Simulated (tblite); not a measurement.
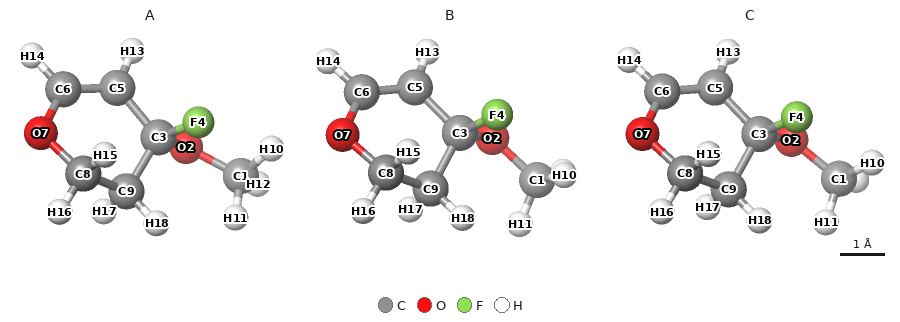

3 geometries from one relaxation of C$_{6}$H$_{9}$FO$_{2}$, in shuffled order. The picture is a ball-and-stick view, seen at a tilt.

The calculation used GFN2-xTB geometry optimisation, gas phase (tblite 0.8.0). 

> Put them in the order of the run, from the start to the converged end.

A, C, B. They are steps 0, 39, 71, at +0.180 eV, +0.020 eV relative to the last. Over 71 geometry steps the energy falls by 0.180 eV. H10 moves most after the best rigid fit: 0.72 Å. Largest moves by element: H 0.72 Å, O 0.28 Å, F 0.23 Å, C 0.13 Å. Some distances before and after: C3–F4 1.345 → 1.418 Å, O2–C3 1.423 → 1.377 Å, C1–O2 1.436 → 1.417 Å, C6–O7 1.363 → 1.346 Å. Among the angles between lasting bonds that change: O2–C3–C9 111.1° → 115.6°, C1–O2–C3 112.5° → 116.6°, F4–C3–C9 109.4° → 106.3°. Groups turn about O2–C3 by about 25°.

Cost: the GFN2-xTB geometry optimisation behind this (18 atoms in its input) took 0.33 s (wall time) on one thread of Intel Xeon 6975P-C, with a peak memory of 0.18 GiB. The host was shared, so the time is rough.
